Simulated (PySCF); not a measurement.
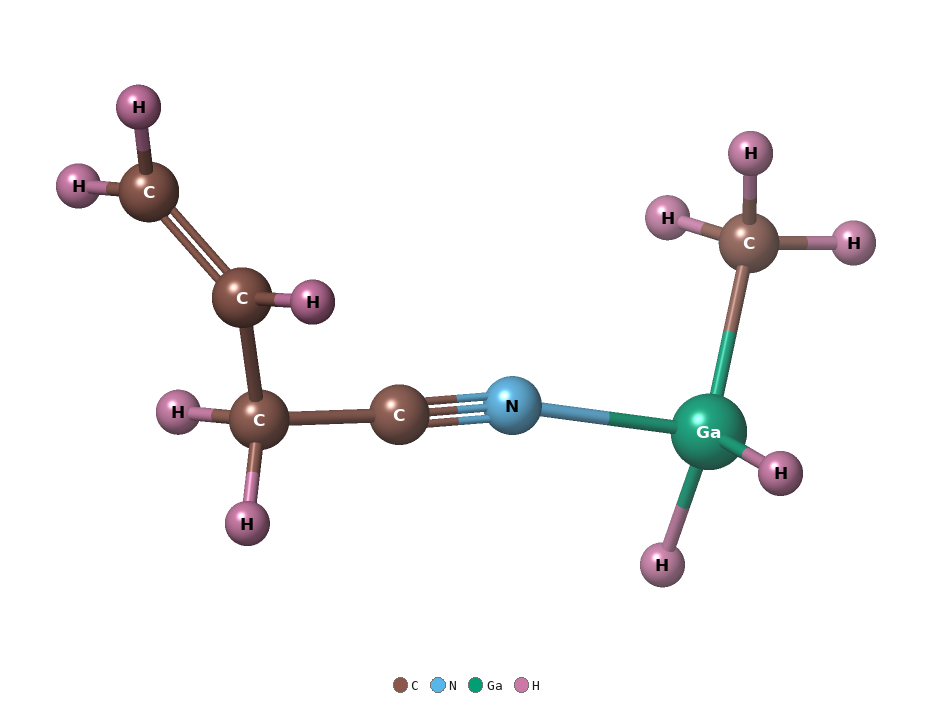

The geometry was computed by an optimisation with GFN2-xTB. No frequency run is at hand to confirm it as a minimum. Method: PBE0/pcSseg-1, gas phase (PySCF 2.14.0).

Predict the main results.

The species is C5H10GaN (`C=CCC#[N+][GaH2-][CH3]`).
- dipole moment: 7.76 D
- HOMO energy (Kohn–Sham orbital): −6.95 eV
- LUMO energy (Kohn–Sham orbital): −1.15 eV
- HOMO–LUMO gap: 5.79 eV

The geometry is semi-empirical. Around Ga such bond lengths and angles can be off by a tenth of an ångström or more and by several degrees, and values that hang on the shape move with them.

The PBE0/pcSseg-1 NMR shielding run behind this (17 atoms in its input) needed 46 s on one thread (processor not recorded).
